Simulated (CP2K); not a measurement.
# PM3 run of C3H2F2 (SMILES C#CC(F)F)

What is the energy change on altering one bond length of C3H2F2 at PM3? 

The calculation is run with CP2K 2026.2.

1 further run of the same task is left out (set aside as unsound or not needed).

## Step 1: The molecule

C3H2F2: 7 atoms, total charge 0, spin state singlet. As SMILES, `C#CC(F)F`. Geometry: relaxed at GFN2-xTB.

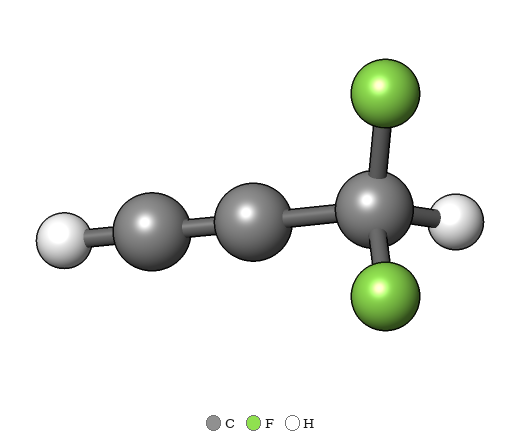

Viewed from a chosen angle; carbon grey, fluorine green, hydrogen white.

## Step 2: Energy and gradient at PM3

qs.inp

```
&GLOBAL
  PROJECT qs
  RUN_TYPE ENERGY_FORCE
  PRINT_LEVEL MEDIUM
&END GLOBAL

&FORCE_EVAL
  METHOD Quickstep
  &DFT
    &QS
      METHOD PM3
      EPS_DEFAULT 1.0E-10
      &SE
        &COULOMB
          CUTOFF [angstrom] 50
          RC_RANGE [angstrom] 0
        &END COULOMB
        &EXCHANGE
          CUTOFF [angstrom] 50
          RC_RANGE [angstrom] 0
        &END EXCHANGE
      &END SE
    &END QS
    &POISSON
      PERIODIC NONE
      POISSON_SOLVER ANALYTIC
    &END POISSON
    &SCF
      SCF_GUESS ATOMIC
      EPS_SCF 1.0E-06
      MAX_SCF 50
      &OT
        MINIMIZER DIIS
        PRECONDITIONER FULL_ALL
      &END OT
      &OUTER_SCF
        EPS_SCF 1.0E-06
        MAX_SCF 8
      &END OUTER_SCF
    &END SCF
    &PRINT
      &MOMENTS
        PERIODIC F
        REFERENCE COM
        MAX_MOMENT 1
      &END MOMENTS
      &MO_CUBES
        NLUMO 1
        NHOMO -1
        WRITE_CUBE F
      &END MO_CUBES
      &HIRSHFELD OFF
      &END HIRSHFELD
    &END PRINT
  &END DFT
  &SUBSYS
    &CELL
      ABC 15.2 15.1 14.7
      PERIODIC NONE
    &END CELL
    &COORD
      C     -1.079360     1.024390     0.891280
      C     -0.321650     0.356760     0.250470
      C      0.586840    -0.495720    -0.501230
      F     -0.084200    -1.488820    -1.137240
      F      1.483890    -1.100280     0.317830
      H     -1.737040     1.630930     1.440470
      H      1.151530     0.072740    -1.261580
    &END COORD
    &TOPOLOGY
      &CENTER_COORDINATES
      &END CENTER_COORDINATES
    &END TOPOLOGY
  &END SUBSYS
  &PRINT
    &FORCES ON
    &END FORCES
  &END PRINT
&END FORCE_EVAL
```

On the command line:

```sh
$ OMP_NUM_THREADS=1 cp2k.psmp -i qs.inp -o qs.out
```

Output:

```text
CP2K| version string:                                       CP2K version 2026.2
[...]
 GLOBAL| Method name                                                        CP2K
[...]
 GLOBAL| Run type                                                   ENERGY_FORCE
[...]
                             - Atoms:                                          7
[...]
                             - Spherical basis functions:                     22
[...]
 Number of electrons:                                                         28
[...]
     1 OT DIIS     0.15E+00    0.0     0.35151993       -41.9448342511 -4.19E+01
[...]
    10 OT DIIS     0.15E+00    0.0     0.00000030       -46.4964674456 -1.63E-10
  *** SCF run converged in    10 steps ***
  Core-core repulsion energy [eV]:                           1880.91769879435628
  Core Hamiltonian energy [eV]:                             -2120.71367664137551
  Two-electron integral energy [eV]:                        -2050.87449158057007
  Electronic energy [eV]:                                   -3146.15092243166055
  Total energy [eV]:                                        -1265.23322363730426
  Atomic reference energy [eV]:                              1263.25921304752160
  Heat of formation [kcal/mol]:                               -45.52176923303920
[...]
 SE_DIPOLE| Moment [Debye]          0.60801003      -2.08400212      -0.10230956
 SE_DIPOLE| Derivative [a.u.]       0.00000000       0.00000000       0.00000000
 *** WARNING in qs_scf_post_se.F:140 :: Printing of MO cube files not ***
 *** implemented for Semi-Empirical method.                           ***
 ENERGY| Total FORCE_EVAL ( QS ) energy [hartree]            -46.496467445649650
 FORCES| Atomic forces [hartree/bohr]
 FORCES|   Atom     x               y               z               |f|
 FORCES|      1  1.65366902E-02 -1.12527822E-02 -1.49174672E-02   2.49523157E-02
 FORCES|      2 -1.58886213E-02  1.29580109E-02  1.38151097E-02   2.47227747E-02
 FORCES|      3  3.72017177E-04  4.83623715E-03 -1.76493120E-03   5.16164399E-03
 FORCES|      4  5.76218975E-03 -6.93489987E-03  2.52637838E-03   9.36366674E-03
 FORCES|      5 -8.70991117E-04 -8.59345930E-03 -3.63714689E-03   9.37203317E-03
 FORCES|      6 -7.69706364E-03  6.21542262E-03  6.64366210E-03   1.19169842E-02
 FORCES|      7  1.78577891E-03  2.77147072E-03 -2.66560489E-03   4.23975302E-03
 FORCES| Sum    -7.21644966E-16 -4.44089210E-16  8.32667268E-16
 FORCES| Total atomic force                                       1.18799051E-15
[...]
```

It took 1.2 s on 1 thread of Intel Xeon 6975P-C (Granite Rapids), shared host; peak memory 0.18 GiB.

## Step 3: The distorted shape at the same level

gas.inp

```
&GLOBAL
   PROJECT gas
   RUN_TYPE ENERGY_FORCE
   PRINT_LEVEL MEDIUM
&END GLOBAL
&FORCE_EVAL
   METHOD QS
   &DFT
      CHARGE 0
      MULTIPLICITY 1
      &QS
         METHOD PM3
         EPS_DEFAULT 1.0E-10
         &SE
            &COULOMB
               CUTOFF [angstrom] 50
               RC_RANGE [angstrom] 0
            &END COULOMB
            &EXCHANGE
               CUTOFF [angstrom] 50
               RC_RANGE [angstrom] 0
            &END EXCHANGE
         &END SE
      &END QS
      &POISSON
         PERIODIC NONE
         POISSON_SOLVER ANALYTIC
      &END POISSON
      &SCF
         SCF_GUESS ATOMIC
         EPS_SCF 1.0E-06
         MAX_SCF 50
         &OT ON
            MINIMIZER DIIS
            PRECONDITIONER FULL_ALL
         &END OT
         &OUTER_SCF
            EPS_SCF 1.0E-06
            MAX_SCF 8
         &END OUTER_SCF
      &END SCF
      &PRINT
         &MOMENTS
            PERIODIC F
            REFERENCE COM
            MAX_MOMENT 1
         &END MOMENTS
         &MO_CUBES
            NLUMO 1
            NHOMO -1
            WRITE_CUBE F
         &END MO_CUBES
         &HIRSHFELD OFF
         &END HIRSHFELD
      &END PRINT
   &END DFT
   &SUBSYS
      &CELL
         ABC [angstrom] 15.2 15.2 14.7
         PERIODIC NONE
      &END CELL
      &COORD
         C     -1.012275     1.123672     0.954863
         C     -0.254565     0.456042     0.314053
         C      0.653925    -0.396438    -0.437647
         F     -0.084200    -1.488820    -1.137240
         F      1.550975    -1.000998     0.381413
         H     -1.669955     1.730212     1.504053
         H      1.218615     0.172022    -1.197997
      &END COORD
      &TOPOLOGY
         &CENTER_COORDINATES
         &END CENTER_COORDINATES
      &END TOPOLOGY
   &END SUBSYS
   &PRINT
      &FORCES ON
      &END FORCES
   &END PRINT
&END FORCE_EVAL
```

On the command line:

```sh
$ OMP_NUM_THREADS=1 cp2k.psmp -i gas.inp -o gas.out
```

Output:

```text
CP2K| version string:                                       CP2K version 2026.2
[...]
 GLOBAL| Method name                                                        CP2K
[...]
 GLOBAL| Run type                                                   ENERGY_FORCE
[...]
                             - Atoms:                                          7
[...]
                             - Spherical basis functions:                     22
[...]
 Number of electrons:                                                         28
[...]
     1 OT DIIS     0.15E+00    0.0     0.35399916       -41.9907880915 -4.20E+01
[...]
     7 OT DIIS     0.15E+00    0.0     0.00000062       -46.4813617372 -3.19E-10
  *** SCF run converged in     7 steps ***
  Core-core repulsion energy [eV]:                           1847.67332292743686
  Core Hamiltonian energy [eV]:                             -2120.28102624884650
  Two-electron integral energy [eV]:                        -1984.42894616727449
  Electronic energy [eV]:                                   -3112.49549933248363
  Total energy [eV]:                                        -1264.82217640504678
  Atomic reference energy [eV]:                              1263.25921304752160
  Heat of formation [kcal/mol]:                               -36.04279412137696
[...]
 SE_DIPOLE| Moment [Debye]          0.42404985      -2.39435669      -0.35708008
 SE_DIPOLE| Derivative [a.u.]       0.00000000       0.00000000       0.00000000
 *** WARNING in qs_scf_post_se.F:140 :: Printing of MO cube files not ***
 *** implemented for Semi-Empirical method.                           ***
 ENERGY| Total FORCE_EVAL ( QS ) energy [hartree]            -46.481361737173955
 FORCES| Atomic forces [hartree/bohr]
 FORCES|   Atom     x               y               z               |f|
 FORCES|      1  1.62782196E-02 -1.10992666E-02 -1.47505859E-02   2.46120690E-02
 FORCES|      2 -1.36946860E-02  2.36163768E-03  5.84718668E-03   1.50768481E-02
 FORCES|      3 -4.00156083E-02 -5.95480293E-02 -3.53656356E-02   7.99871545E-02
 FORCES|      4  5.32504759E-02  6.91502279E-02  5.26399603E-02   1.01923170E-01
 FORCES|      5 -8.59631218E-03 -7.82494389E-03 -1.06911501E-02   1.57932587E-02
 FORCES|      6 -7.71143003E-03  6.31515078E-03  6.71504263E-03   1.20182811E-02
 FORCES|      7  4.89340992E-04  6.45223490E-04 -4.39481800E-03   4.46880221E-03
 FORCES| Sum    -7.21644966E-16 -6.10622664E-16  5.55111512E-16
 FORCES| Total atomic force                                       1.09625740E-15
[...]
```

It took 1.3 s on 1 thread of Intel Xeon 6975P-C (Granite Rapids), shared host; peak memory 0.18 GiB.

## Step 4: Outcome

At PM3:

```
                                                         quantity           value
                                        first shape: total energy    -46.49647 Eh
                                       first shape: dipole moment          2.17 D
           first shape: heat of formation at this unrelaxed shape  -45.5 kcal/mol
                            first shape: largest force on an atom      1.283 eV/Å
                                    distorted shape: total energy    -46.48136 Eh
                                   distorted shape: dipole moment          2.46 D
       distorted shape: heat of formation at this unrelaxed shape  -36.0 kcal/mol
                        distorted shape: largest force on an atom      5.241 eV/Å
energy change with the C3–F4 bond stretched from 1.357 to 1.493 Å        0.411 eV
```

With the C3–F4 bond stretched from 1.357 to 1.493 Å the energy rises by 0.41 eV (9.5 kcal/mol). The first shape isn't relaxed at this level, so the change isn't measured from a minimum. The largest force (first shape) is 1.28 eV/Å: the shape isn't a stationary point for this species at this level.
